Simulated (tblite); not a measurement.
# Geometry relaxation, with input and output: CH6BBrSi

CH6BBrSi, SMILES [SiH3]CBBr, computed with GFN2-xTB geometry optimisation, gas phase (tblite 0.8.0).

It belongs to a series of runs on one base structure; here: H on B replaced by CH2SiH3.

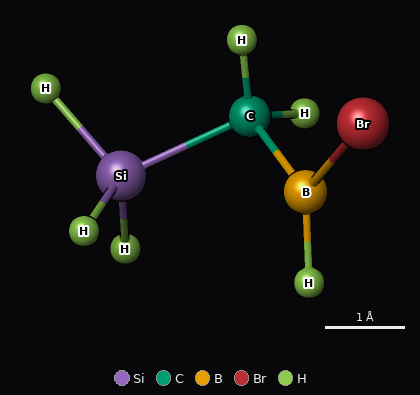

Fig. 1: The structure as given in the input (ball-and-stick view, seen at a tilt).

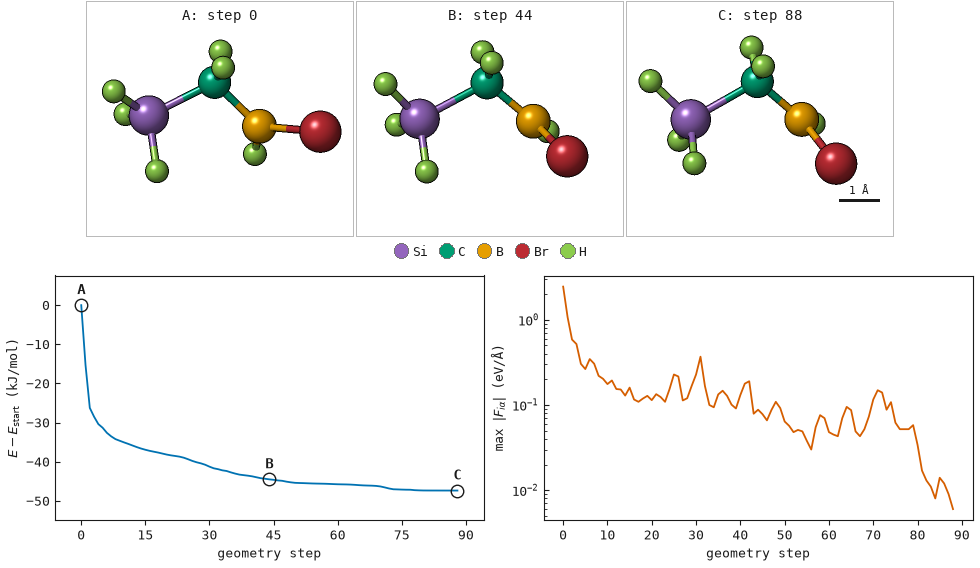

Fig. 2: Frames of the relaxation (ball-and-stick view, seen at a tilt) above the curves, on which the letters mark them (steps are counted from 0).

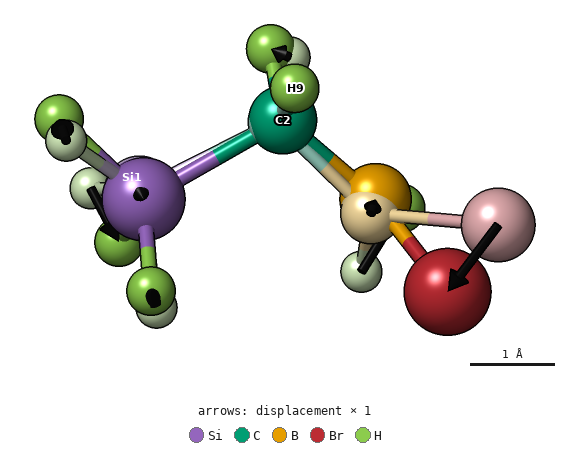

Fig. 3: Start (faint) and end (solid) with the displacements as black arrows, at true length (ball-and-stick view, seen at a tilt). The two geometries are laid on each other by the best rigid fit. Over 88 geometry steps the energy falls by 47.3 kJ/mol. Largest force component: 2.5 eV/Å at the start, 0.006 eV/Å at the end. The atom that moves furthest after the best rigid fit is Br4 (1.03 Å). By element the largest moves are Br 1.03 Å, H 0.96 Å, B 0.24 Å, Si 0.20 Å, C 0.07 Å. Among the contacts that change: B3–Br4 2.013 → 1.874 Å, Si1–C2 1.858 → 1.929 Å, C2–B3 1.612 → 1.543 Å, Si1–H6 1.478 → 1.463 Å. Among the angles that change: B3–C2–H8 104.7° → 113.4°, B3–C2–H9 105.7° → 113.7°, Si1–C2–H9 112.7° → 105.6°. (Atoms are counted from 1 in the order of the input.)

These pictures come from the run below.

## Input file
```
{"job": {"kind": "relax", "xc": "GFN2-xTB", "basis": "xTB"}, "charge": 0, "multiplicity": 1}
Si    -1.358000     0.165300     0.242100
C      0.183600    -0.420000    -0.614200
B      1.436400    -0.059000     0.334600
Br     2.993900     0.888000    -0.520600
H     -1.966000    -0.838300     1.124500
H     -0.977700     1.358800     1.025900
H     -2.293700     0.645800    -0.804200
H      0.228900    -1.509200    -0.732800
H      0.366700     0.101700    -1.558700
H      1.394800    -0.328500     1.480800
```

The first line tells a small driver script what to run in tblite; the rest is the geometry in Å.

Launched with:
```bash
OMP_NUM_THREADS=1 python <driver script> task.json out
```

## Output
```
step      E/eV     max force
  0    -333.62262    2.509
  1    -333.78124    1.514
  2    -333.89456    0.658
  3    -333.91785    0.528
  4    -333.93741    0.350
  5    -333.94700    0.361
  6    -333.96054    0.430
  7    -333.96982    0.387
  8    -333.97712    0.247
  9    -333.98152    0.221
 10    -333.98579    0.212
 11    -333.98979    0.237
 12    -333.99408    0.185
 13    -333.99829    0.211
 14    -334.00209    0.158
 15    -334.00531    0.199
 16    -334.00815    0.149
 17    -334.01049    0.131
 18    -334.01276    0.134
 19    -334.01542    0.160
 20    -334.01806    0.157
 21    -334.02014    0.141
 22    -334.02179    0.127
 23    -334.02359    0.129
 24    -334.02638    0.180
 25    -334.03045    0.234
 26    -334.03490    0.230
 27    -334.03847    0.161
 28    -334.04131    0.151
 29    -334.04499    0.195
 30    -334.05006    0.245
 31    -334.05439    0.429
 32    -334.05668    0.223
 33    -334.05975    0.140
 34    -334.06150    0.122
 35    -334.06516    0.146
 36    -334.06836    0.166
 37    -334.07107    0.128
 38    -334.07252    0.103
 39    -334.07390    0.098
 40    -334.07568    0.168
 41    -334.07815    0.196
 42    -334.08059    0.198
 43    -334.08205    0.101
 44    -334.08363    0.106
 45    -334.08486    0.093
 46    -334.08647    0.080
 47    -334.08746    0.107
 48    -334.08972    0.142
 49    -334.09149    0.122
 50    -334.09281    0.066
 51    -334.09329    0.059
 52    -334.09363    0.052
 53    -334.09407    0.058
 54    -334.09450    0.054
 55    -334.09480    0.049
 56    -334.09502    0.036
 57    -334.09528    0.059
 58    -334.09569    0.084
 59    -334.09621    0.077
 60    -334.09663    0.054
 61    -334.09688    0.046
 62    -334.09710    0.054
 63    -334.09748    0.089
 64    -334.09815    0.114
 65    -334.09899    0.100
 66    -334.09963    0.063
 67    -334.10003    0.056
 68    -334.10035    0.054
 69    -334.10101    0.098
 70    -334.10245    0.153
 71    -334.10497    0.196
 72    -334.10778    0.165
 73    -334.10987    0.100
 74    -334.11027    0.110
 75    -334.11070    0.070
 76    -334.11102    0.061
 77    -334.11115    0.060
 78    -334.11227    0.060
 79    -334.11276    0.069
 80    -334.11306    0.043
 81    -334.11314    0.018
 82    -334.11318    0.015
 83    -334.11320    0.012
 84    -334.11323    0.011
 85    -334.11325    0.014
 86    -334.11326    0.014
 87    -334.11328    0.012
 88    -334.11329    0.007
```

## Trajectory as extended XYZ (Å, eV, eV/Å), 22 of the 89 frames kept, from step=0 to step=88
```
10
Properties=species:S:1:pos:R:3:forces:R:3 step=0 energy=-333.62262
Si   -1.3580    0.1653    0.2421   -1.1770   0.7490   0.1560
C     0.1836   -0.4200   -0.6142    2.4500   0.0870   0.5340
B     1.4364   -0.0590    0.3346    0.2270   0.3530  -1.0980
Br    2.9939    0.8880   -0.5206   -1.3510  -0.8360   1.0030
H    -1.9660   -0.8383    1.1245    0.1200   0.0470  -0.1190
H    -0.9777    1.3588    1.0259   -0.1550  -0.1190   0.0290
H    -2.2937    0.6458   -0.8042    0.1340  -0.2150   0.2360
H     0.2289   -1.5092   -0.7328   -0.3170   0.2680  -0.3020
H     0.3667    0.1017   -1.5587   -0.4040  -0.4950  -0.1190
H     1.3948   -0.3285    1.4808    0.4730   0.1600  -0.3190
10
Properties=species:S:1:pos:R:3:forces:R:3 step=4 energy=-333.93741
Si   -1.3737    0.1912    0.2419    0.0980   0.0460  -0.0860
C     0.2557   -0.4070   -0.5903   -0.1410   0.0950   0.0730
B     1.4722   -0.0436    0.3078   -0.2670  -0.1750  -0.1430
Br    2.9164    0.8417   -0.4485    0.2590   0.1740   0.1070
H    -1.9570   -0.8343    1.1129    0.0770   0.0360  -0.0960
H    -0.9937    1.3605    1.0364   -0.1180   0.0810   0.1060
H    -2.2977    0.6329   -0.8033   -0.0050  -0.0960  -0.0010
H     0.2036   -1.4849   -0.7494   -0.1470  -0.0050   0.0170
H     0.3406    0.0601   -1.5720   -0.0610  -0.1270  -0.1470
H     1.4425   -0.3119    1.4420    0.3040  -0.0280   0.1700
10
Properties=species:S:1:pos:R:3:forces:R:3 step=8 energy=-333.97712
Si   -1.3648    0.2150    0.2360   -0.1010   0.0980   0.0640
C     0.2419   -0.3985   -0.5966    0.1040  -0.0850  -0.0600
B     1.4645   -0.0631    0.2980    0.2200   0.0960   0.0580
Br    2.9355    0.8593   -0.3991    0.0230   0.0760  -0.0270
H    -1.9363   -0.8261    1.0879    0.0300  -0.0370   0.0020
H    -1.0270    1.3778    1.0610   -0.0780   0.0520   0.0150
H    -2.3036    0.6094   -0.8089   -0.0360  -0.0040  -0.0600
H     0.1594   -1.4749   -0.7448   -0.1330  -0.1070   0.1190
H     0.3197    0.0201   -1.6016    0.0380   0.0630  -0.0140
H     1.5195   -0.3144    1.4456   -0.0650  -0.1530  -0.0970
10
Properties=species:S:1:pos:R:3:forces:R:3 step=13 energy=-333.99829
Si   -1.3644    0.2416    0.2348    0.0010   0.0050  -0.0260
C     0.2556   -0.4028   -0.5960   -0.0260   0.0860   0.0650
B     1.4969   -0.0622    0.2873   -0.1520  -0.1240  -0.0770
Br    2.9546    0.8998   -0.3823   -0.0670   0.0500  -0.0230
H    -1.9146   -0.8296    1.0740    0.0400   0.0630  -0.0280
H    -1.0728    1.4087    1.0790   -0.0520  -0.0360  -0.0880
H    -2.3150    0.5955   -0.8278    0.1060  -0.0170   0.0790
H     0.1007   -1.4829   -0.7019    0.0900   0.1470   0.0590
H     0.3236    0.0054   -1.6095    0.0350  -0.0780   0.0740
H     1.5443   -0.3690    1.4198    0.0260  -0.0970  -0.0340
10
Properties=species:S:1:pos:R:3:forces:R:3 step=17 energy=-334.01049
Si   -1.3603    0.2581    0.2315   -0.0240  -0.0010   0.0330
C     0.2553   -0.3889   -0.5843   -0.0210  -0.0190  -0.0580
B     1.5036   -0.0794    0.2740    0.0520   0.0510   0.1040
Br    2.9417    0.9344   -0.3747   -0.1090   0.0010  -0.0030
H    -1.8930   -0.8207    1.0621   -0.0190  -0.0130   0.0570
H    -1.1138    1.4269    1.0729    0.0220   0.0750  -0.0100
H    -2.3046    0.5857   -0.8310   -0.0150   0.0300  -0.0700
H     0.0805   -1.4627   -0.6585    0.0670  -0.0780   0.0050
H     0.3337   -0.0169   -1.6042   -0.0280   0.0540  -0.0980
H     1.5657   -0.4319    1.3896    0.0760  -0.0990   0.0400
10
Properties=species:S:1:pos:R:3:forces:R:3 step=21 energy=-334.02014
Si   -1.3650    0.2705    0.2337    0.0460  -0.0160  -0.0640
C     0.2541   -0.3819   -0.5845    0.0230  -0.0570   0.0700
B     1.5052   -0.0871    0.2842   -0.0750  -0.0220  -0.0330
Br    2.9023    0.9657   -0.3725    0.0250   0.0800   0.0360
H    -1.8819   -0.8137    1.0698   -0.0280   0.0330   0.0460
H    -1.1380    1.4577    1.0590    0.0350   0.0180  -0.0230
H    -2.2949    0.5862   -0.8473   -0.0260   0.0100  -0.0270
H     0.0907   -1.4611   -0.6263   -0.0050  -0.0220  -0.0930
H     0.3343   -0.0225   -1.6149   -0.0410  -0.0140   0.1340
H     1.6019   -0.5092    1.3763    0.0460  -0.0100  -0.0460
10
Properties=species:S:1:pos:R:3:forces:R:3 step=25 energy=-334.03045
Si   -1.3633    0.2795    0.2225   -0.1460   0.0300   0.1180
C     0.2539   -0.3991   -0.5660   -0.0940  -0.0290  -0.0380
B     1.5009   -0.0973    0.2902    0.2280  -0.0400   0.0330
Br    2.8632    1.0219   -0.3497   -0.0700   0.0480   0.0680
H    -1.8807   -0.7886    1.0911   -0.0060   0.1260  -0.0480
H    -1.1467    1.4901    1.0331    0.0350  -0.1140  -0.1210
H    -2.2930    0.5888   -0.8721    0.0790  -0.0460   0.0870
H     0.0967   -1.4756   -0.6312   -0.0630  -0.0810   0.0030
H     0.3190   -0.0293   -1.5878    0.0460   0.0710  -0.0680
H     1.6589   -0.5858    1.3476   -0.0100   0.0350  -0.0350
10
Properties=species:S:1:pos:R:3:forces:R:3 step=29 energy=-334.04499
Si   -1.3739    0.2984    0.2188    0.1670  -0.0730  -0.0600
C     0.2465   -0.4238   -0.5399    0.1060   0.0070  -0.0700
B     1.5282   -0.1347    0.2908   -0.1510  -0.0760  -0.0980
Br    2.7809    1.1290   -0.2895   -0.0390   0.0490   0.0500
H    -1.8822   -0.7272    1.1179   -0.1310  -0.0710   0.1090
H    -1.1605    1.5302    0.9714    0.0940   0.0860   0.0200
H    -2.2761    0.5781   -0.8959   -0.0430  -0.0400  -0.0150
H     0.0810   -1.5019   -0.6253   -0.0700   0.0790   0.0550
H     0.3070   -0.0342   -1.5580    0.0580   0.0200  -0.0130
H     1.7579   -0.7093    1.2873    0.0100   0.0180   0.0200
10
Properties=species:S:1:pos:R:3:forces:R:3 step=34 energy=-334.06150
Si   -1.3591    0.2975    0.2167   -0.0210   0.0350   0.0300
C     0.2539   -0.4498   -0.5354   -0.0470   0.0090  -0.0010
B     1.5400   -0.1804    0.2796   -0.0230   0.0800   0.0890
Br    2.6750    1.2292   -0.2047    0.0030   0.0560   0.0110
H    -1.9197   -0.6692    1.1644    0.0230   0.0250  -0.0280
H    -1.1308    1.5688    0.9047    0.0940   0.0000   0.0060
H    -2.2636    0.5528   -0.9095    0.0150  -0.0800   0.0450
H     0.0517   -1.5171   -0.6276   -0.0250  -0.0310  -0.0320
H     0.3095   -0.0303   -1.5404    0.0510  -0.0460  -0.0770
H     1.8520   -0.7970    1.2296   -0.0700  -0.0480  -0.0440
10
Properties=species:S:1:pos:R:3:forces:R:3 step=38 energy=-334.07252
Si   -1.3464    0.3026    0.2255    0.0190   0.0340  -0.0420
C     0.2513   -0.4647   -0.5406   -0.0050  -0.0020  -0.0120
B     1.5258   -0.1810    0.2890    0.0430  -0.0380  -0.0400
Br    2.5973    1.3013   -0.1376   -0.0570  -0.0140   0.0650
H    -1.9440   -0.6233    1.1911    0.1010   0.0180   0.0050
H    -1.0638    1.5895    0.8613    0.0300  -0.0020   0.0230
H    -2.2543    0.5073   -0.9009   -0.0650   0.0020  -0.0290
H     0.0290   -1.5276   -0.6460    0.0580  -0.0040   0.0230
H     0.3301   -0.0449   -1.5461   -0.0580  -0.0130   0.0020
H     1.8838   -0.8546    1.1818   -0.0660   0.0180   0.0080
10
Properties=species:S:1:pos:R:3:forces:R:3 step=42 energy=-334.08059
Si   -1.3348    0.3246    0.2132    0.0080  -0.0320  -0.0350
C     0.2496   -0.4770   -0.5427    0.0460  -0.0580  -0.0620
B     1.5316   -0.2014    0.2823   -0.1900  -0.0120  -0.0530
Br    2.5032    1.3616   -0.0468    0.0720   0.0690   0.0370
H    -1.9159   -0.5735    1.2118    0.0680  -0.0110   0.0410
H    -1.0135    1.6120    0.8318   -0.0200   0.0020  -0.0450
H    -2.2677    0.4739   -0.9070    0.0090   0.0540   0.0430
H     0.0306   -1.5391   -0.6495   -0.0150  -0.0490   0.0540
H     0.3166   -0.0678   -1.5530    0.0200   0.0490  -0.0020
H     1.9091   -0.9086    1.1374    0.0010  -0.0110   0.0230
10
Properties=species:S:1:pos:R:3:forces:R:3 step=46 energy=-334.08647
Si   -1.3274    0.3250    0.2059    0.0270  -0.0370   0.0140
C     0.2473   -0.4866   -0.5617    0.0080   0.0140   0.0060
B     1.5079   -0.1966    0.2803    0.0630   0.0230   0.0310
Br    2.4937    1.3723   -0.0192   -0.0280  -0.0200   0.0280
H    -1.8844   -0.5665    1.2226    0.0400  -0.0240   0.0440
H    -0.9876    1.6095    0.8217   -0.0380   0.0090  -0.0610
H    -2.2776    0.4734   -0.8966   -0.0050   0.0550   0.0150
H     0.0373   -1.5534   -0.6458   -0.0330   0.0360  -0.0630
H     0.3174   -0.0664   -1.5670   -0.0080  -0.0660  -0.0210
H     1.8823   -0.9060    1.1374   -0.0270   0.0100   0.0060
10
Properties=species:S:1:pos:R:3:forces:R:3 step=50 energy=-334.09281
Si   -1.3093    0.3208    0.1973   -0.0390   0.0400   0.0360
C     0.2491   -0.5002   -0.5824    0.0350  -0.0220  -0.0160
B     1.4960   -0.1998    0.2811   -0.0200  -0.0540  -0.0220
Br    2.4272    1.4118    0.0683   -0.0040  -0.0060  -0.0030
H    -1.8208   -0.5419    1.2616    0.0080  -0.0310   0.0110
H    -0.9615    1.6218    0.7653   -0.0120   0.0640  -0.0080
H    -2.2876    0.4831   -0.8777   -0.0090  -0.0210   0.0090
H     0.0314   -1.5663   -0.6602    0.0130   0.0300  -0.0510
H     0.3114   -0.0926   -1.5941    0.0380  -0.0240   0.0380
H     1.8729   -0.9320    1.1182   -0.0100   0.0230   0.0060
10
Properties=species:S:1:pos:R:3:forces:R:3 step=54 energy=-334.09450
Si   -1.3103    0.3243    0.2036    0.0460  -0.0150  -0.0250
C     0.2501   -0.5013   -0.5860   -0.0390   0.0160   0.0200
B     1.4931   -0.2043    0.2798    0.0130   0.0090   0.0100
Br    2.4262    1.4082    0.0706   -0.0050  -0.0060  -0.0120
H    -1.8107   -0.5504    1.2665    0.0210   0.0170  -0.0120
H    -0.9660    1.6338    0.7587   -0.0120   0.0130  -0.0020
H    -2.2902    0.4830   -0.8711   -0.0110  -0.0290   0.0160
H     0.0309   -1.5646   -0.6729   -0.0150  -0.0300  -0.0070
H     0.3205   -0.0972   -1.5963    0.0050   0.0490  -0.0130
H     1.8653   -0.9270    1.1245   -0.0040  -0.0240   0.0270
10
Properties=species:S:1:pos:R:3:forces:R:3 step=59 energy=-334.09621
Si   -1.2966    0.3288    0.2000   -0.0530   0.0290   0.0250
C     0.2494   -0.5040   -0.5953    0.0700  -0.0080  -0.0320
B     1.4862   -0.2104    0.2833   -0.0250  -0.0250   0.0150
Br    2.4112    1.4072    0.0845    0.0180  -0.0090  -0.0020
H    -1.7730   -0.5444    1.2730    0.0040   0.0090   0.0300
H    -0.9662    1.6501    0.7403    0.0000  -0.0300  -0.0220
H    -2.3020    0.4668   -0.8526   -0.0050  -0.0230  -0.0140
H     0.0256   -1.5680   -0.6897   -0.0030   0.0560  -0.0140
H     0.3298   -0.0878   -1.6016   -0.0100  -0.0040   0.0200
H     1.8445   -0.9336    1.1355    0.0050   0.0040  -0.0050
10
Properties=species:S:1:pos:R:3:forces:R:3 step=63 energy=-334.09748
Si   -1.2950    0.3283    0.2025    0.0090  -0.0480  -0.0290
C     0.2552   -0.5036   -0.6013   -0.0700   0.0440   0.0340
B     1.4802   -0.2174    0.2910    0.0280   0.0270  -0.0240
Br    2.4086    1.3994    0.0847    0.0280  -0.0090   0.0180
H    -1.7604   -0.5376    1.2858    0.0090   0.0080   0.0340
H    -0.9636    1.6544    0.7220    0.0050   0.0160   0.0020
H    -2.3091    0.4476   -0.8430   -0.0100  -0.0210  -0.0260
H     0.0211   -1.5615   -0.7142    0.0020  -0.0110   0.0050
H     0.3367   -0.0719   -1.5992    0.0060   0.0170  -0.0230
H     1.8351   -0.9330    1.1492   -0.0080  -0.0230   0.0070
10
Properties=species:S:1:pos:R:3:forces:R:3 step=67 energy=-334.10003
Si   -1.2992    0.3219    0.1989    0.0000   0.0070   0.0160
C     0.2533   -0.4865   -0.6119    0.0060  -0.0110  -0.0150
B     1.4724   -0.2208    0.2974    0.0010   0.0200  -0.0070
Br    2.4408    1.3729    0.0848    0.0160  -0.0420   0.0330
H    -1.7099   -0.5285    1.3180   -0.0210   0.0140  -0.0070
H    -0.9667    1.6574    0.6959   -0.0310   0.0250  -0.0180
H    -2.3330    0.4021   -0.8340    0.0190  -0.0230   0.0270
H     0.0119   -1.5410   -0.7451    0.0330  -0.0100   0.0090
H     0.3510   -0.0405   -1.6032   -0.0200   0.0090   0.0050
H     1.7884   -0.9322    1.1768   -0.0040   0.0100  -0.0430
10
Properties=species:S:1:pos:R:3:forces:R:3 step=71 energy=-334.10497
Si   -1.2910    0.3293    0.1954   -0.0470   0.1460   0.1220
C     0.2506   -0.4703   -0.6261    0.1490  -0.0370  -0.0570
B     1.4736   -0.2414    0.2915   -0.0990  -0.0890   0.0980
Br    2.4344    1.3608    0.1827    0.0460   0.0160  -0.0140
H    -1.6331   -0.4581    1.3811   -0.0270  -0.0010   0.0050
H    -0.9968    1.7112    0.6025   -0.0460  -0.1070  -0.0750
H    -2.3559    0.2860   -0.8051   -0.0190   0.0110   0.0120
H     0.0029   -1.5213   -0.7849    0.0460   0.0370   0.0010
H     0.3491    0.0023   -1.6056   -0.0040  -0.0150   0.0090
H     1.7750   -0.9938    1.1459    0.0030   0.0390  -0.1000
10
Properties=species:S:1:pos:R:3:forces:R:3 step=75 energy=-334.11070
Si   -1.2946    0.3333    0.2085   -0.0240  -0.0310  -0.0260
C     0.2579   -0.4402   -0.6369   -0.0400   0.0030   0.0050
B     1.4653   -0.2647    0.3038    0.0310   0.0220  -0.0280
Br    2.4715    1.3175    0.2538   -0.0030  -0.0150   0.0130
H    -1.5646   -0.3787    1.4624   -0.0030   0.0370  -0.0540
H    -1.0656    1.7550    0.4721   -0.0060  -0.0250  -0.0010
H    -2.3739    0.1477   -0.7638   -0.0260   0.0190   0.0620
H     0.0060   -1.4809   -0.8434    0.0220   0.0080   0.0090
H     0.3531    0.0770   -1.5933    0.0330  -0.0070   0.0080
H     1.7539   -1.0615    1.1143    0.0150  -0.0100   0.0120
10
Properties=species:S:1:pos:R:3:forces:R:3 step=80 energy=-334.11306
Si   -1.2973    0.3315    0.1996   -0.0340   0.0120  -0.0240
C     0.2595   -0.4331   -0.6416    0.0160  -0.0040  -0.0020
B     1.4684   -0.2742    0.3044    0.0000  -0.0050   0.0220
Br    2.4700    1.3104    0.3001   -0.0060  -0.0130  -0.0010
H    -1.5386   -0.3338    1.4804    0.0000  -0.0140   0.0090
H    -1.0833    1.7623    0.4137    0.0070   0.0100   0.0020
H    -2.4129    0.1100   -0.7214    0.0080  -0.0040   0.0110
H     0.0174   -1.4724   -0.8645   -0.0050   0.0020   0.0080
H     0.3683    0.0951   -1.5903    0.0050   0.0020  -0.0070
H     1.7574   -1.0911    1.0970    0.0080   0.0140  -0.0180
10
Properties=species:S:1:pos:R:3:forces:R:3 step=84 energy=-334.11323
Si   -1.2991    0.3344    0.1978    0.0050  -0.0040   0.0080
C     0.2596   -0.4338   -0.6400   -0.0060   0.0000   0.0020
B     1.4696   -0.2732    0.3045   -0.0030   0.0020   0.0020
Br    2.4674    1.3133    0.2981   -0.0010  -0.0040   0.0000
H    -1.5455   -0.3390    1.4747    0.0050  -0.0020  -0.0040
H    -1.0810    1.7635    0.4226    0.0020  -0.0010  -0.0070
H    -2.4122    0.1145   -0.7244   -0.0070   0.0030  -0.0080
H     0.0155   -1.4737   -0.8575   -0.0020   0.0010   0.0040
H     0.3693    0.0890   -1.5920    0.0020   0.0030   0.0070
H     1.7652   -1.0903    1.0935    0.0040   0.0030  -0.0040
10
Properties=species:S:1:pos:R:3:forces:R:3 step=88 energy=-334.11329
Si   -1.3010    0.3341    0.1974   -0.0060   0.0030   0.0010
C     0.2588   -0.4346   -0.6366    0.0000   0.0010   0.0000
B     1.4711   -0.2731    0.3050    0.0010   0.0020  -0.0030
Br    2.4662    1.3151    0.2972   -0.0020  -0.0020   0.0010
H    -1.5494   -0.3405    1.4731    0.0020  -0.0030  -0.0020
H    -1.0818    1.7630    0.4223    0.0030  -0.0010  -0.0030
H    -2.4134    0.1194   -0.7282    0.0040  -0.0010   0.0020
H     0.0155   -1.4748   -0.8536   -0.0010   0.0000   0.0010
H     0.3693    0.0880   -1.5884   -0.0010   0.0010   0.0000
H     1.7738   -1.0920    1.0891    0.0010  -0.0010   0.0030
```

## Key numbers

| quantity | value |
| --- | --- |
| outcome | converged |
| total energy | −334.1133 eV |
| hardware | 1 CPU thread, shared host |
| wall time | 0.67 s |
| peak memory | 0.18 GiB |

Hardware used: one thread of Arm Neoverse N1. The machine was shared with other jobs.
